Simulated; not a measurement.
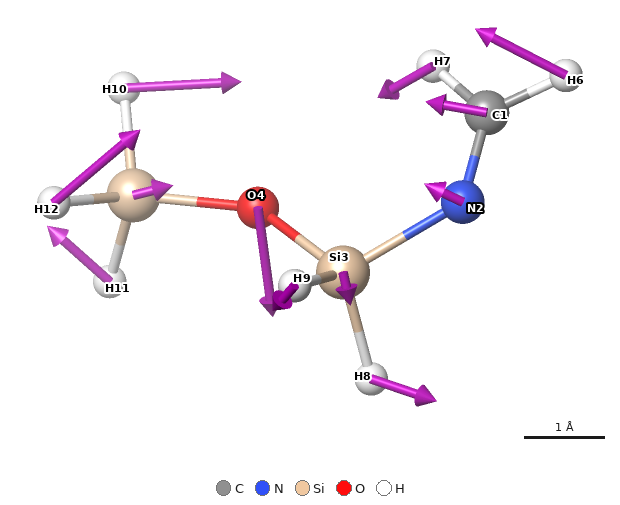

A relaxation of CH7NOSi2. The starting structure is drawn; purple arrows show the displacements, 3 times their true length. The two geometries are superimposed by the best rigid fit.

A ball-and-stick model, seen at a tilt.

The start comes from PBE-D4/def2-SVP.

The calculation used RKS PBE0-D4/def2-TZVP.

The input:
```yaml
crystal:
  periodic: [false, false, false]
  atoms:
    - {symbol: C, position_ang: [-1.912634, 1.651910, 0.378093]}
    - {symbol: N, position_ang: [-1.604075, 1.256731, -0.791986]}
    - {symbol: Si, position_ang: [-0.365285, 0.092051, -1.211147]}
    - {symbol: O, position_ang: [0.425181, -0.491705, 0.146774]}
    - {symbol: Si, position_ang: [1.732871, -1.318192, 0.779004]}
    - {symbol: H, position_ang: [-2.726207, 2.401982, 0.520993]}
    - {symbol: H, position_ang: [-1.417923, 1.297452, 1.317845]}
    - {symbol: H, position_ang: [-1.048649, -1.032968, -1.930918]}
    - {symbol: H, position_ang: [0.609024, 0.788563, -2.116432]}
    - {symbol: H, position_ang: [1.807658, -1.023819, 2.249596]}
    - {symbol: H, position_ang: [1.566169, -2.800446, 0.576905]}
    - {symbol: H, position_ang: [3.010972, -0.876758, 0.115273]}
basis:
  gaussian: {orbitals: def2-TZVP}
hamiltonian: {xc: pbe0, dispersion: d4}
relax: {f_tol: 0.005, max_steps: 150}
```

Launched with:
```bash
dft run in.yaml --threads 4 --pin off --events-out ev --progress --plain --max-ram 10444MiB
```

### What happened in the run?

Over 44 accepted moves (50 points after the start) the energy falls by 9.70 kJ/mol. Largest force component: 0.93 eV/Å at the start, 0.0042 eV/Å at the end. The line search rejected the trial steps at points 21, 27, 34, 35, 42, 48 of the run, counted from 0. The forces were under the threshold at step 6 (counted from 0), but the run went on from there. The largest moves after the best rigid fit, 0.50 Å, are those of O4, H10 and H12. Largest moves by element: O 0.50 Å, H 0.50 Å, C 0.26 Å, N 0.18 Å, Si 0.17 Å. Near-neighbour distances that change, for instance: Si3–O4 1.676 → 1.637 Å, O4–Si5 1.671 → 1.634 Å, N2–Si3 1.751 → 1.727 Å, Si5–H11 1.505 → 1.484 Å. Among other motions, groups turn about Si3–O4 by about 60°, O4–Si5 by about 50°.

Cost: a run of the PBE0-D4/def2-TZVP relaxation behind this (12 atoms in its input) took 3.2 min of wall time on 4 threads of Arm Neoverse V1. The host was shared, so the time is rough. The program was a development build.
